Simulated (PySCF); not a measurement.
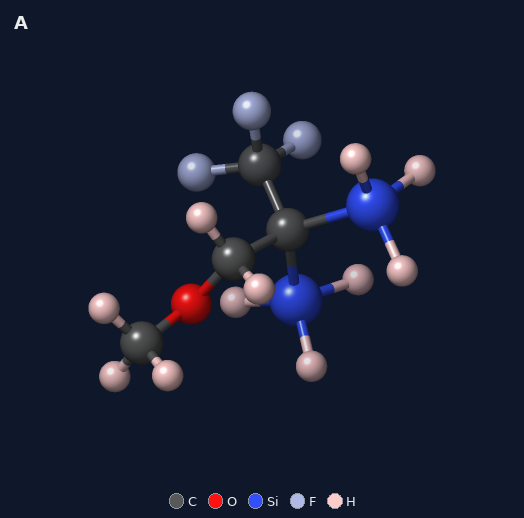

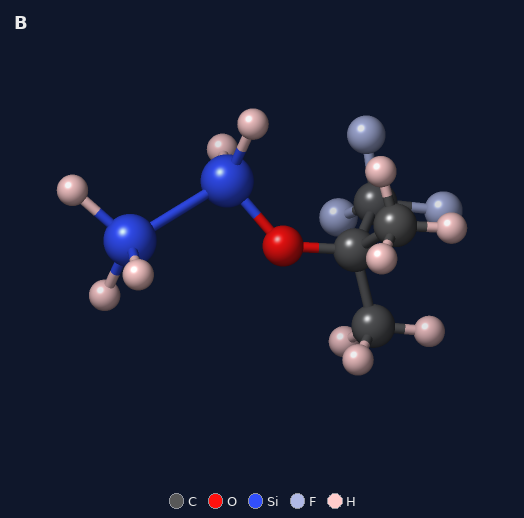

2 stationary structures of one formula. Geometries: GFN2-xTB. Electronic energies: PBE0/pcSseg-1 (PySCF 2.14.0), without zero-point energy. No frequency run is at hand to confirm each as a minimum. Each is one conformer, not always the lowest.

How are they related?

Answer. They are constitutional isomers of C4H11F3OSi2: A `COCC([SiH3])([SiH3])C(F)(F)F`, B `CC(C)(O[SiH2][SiH3])C(F)(F)F`.

Rank them by energy, lowest first.

Answer. B is lowest; A lies 34.9 kcal/mol above it.

The geometry is semi-empirical. Around Si such bond lengths and angles can be off by a tenth of an ångström or more and by several degrees, and values that hang on the shape move with them.

Run times: of two timed runs behind this (PBE0/pcSseg-1 NMR shielding; inputs of 21 atoms), the shorter needed 75 s of wall time and the longer 86 s, on one thread of Arm Neoverse V2. The hosts were shared, so the times are rough.
